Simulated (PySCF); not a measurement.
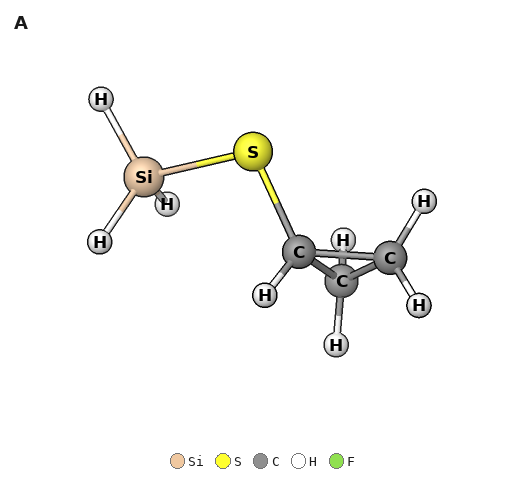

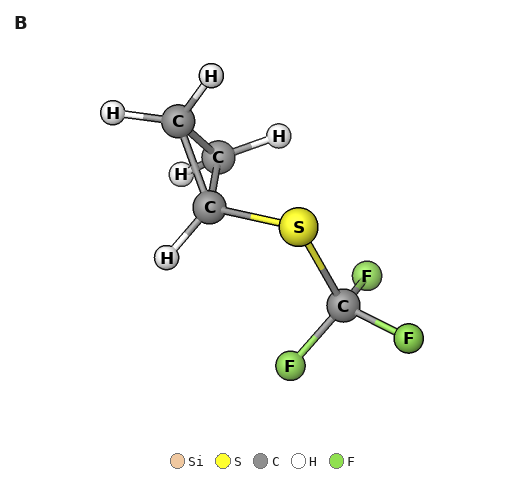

Two related species, optimised with GFN2-xTB; properties computed with PySCF 2.14.0. Both: charge 0, singlet.

### What are A and B?

A is C3H8SSi ([SiH3]SC1CC1), B is C4H5F3S (FC(F)(F)SC1CC1).

Compare them. With PBE0/pcSseg-1: dipole moment (D), HOMO–LUMO gap (eV), HOMO energy (Kohn–Sham orbital) (eV), shielding of S (ppm), Hirshfeld charge of S (e), IAO charge of S (e). With GFN2-xTB: mean S–C length (Å).

| quantity | A | B |
| --- | --- | --- |
| dipole moment (D) | 1.69 | 2.43 |
| HOMO–LUMO gap (eV) | 7.14 | 7.61 |
| HOMO energy (Kohn–Sham orbital) (eV) | −6.80 | −7.47 |
| shielding of S (ppm) | 640.0 | 346.6 |
| Hirshfeld charge of S (e) | −0.09 | 0.00 |
| IAO charge of S (e) | −0.17 | 0.11 |
| mean S–C length (Å) | 1.803 | 1.812 |

Each is one conformer, and no frequency run is at hand to confirm it as a minimum.

The geometry is semi-empirical. Around Si such bond lengths and angles can be off by a tenth of an ångström or more and by several degrees, and values that hang on the shape move with them.

Of two timed runs behind this (PBE0/pcSseg-1 NMR shielding; inputs of 13 atoms), the shorter took 12 s of wall time and the longer 19 s, on one thread (processor not recorded).
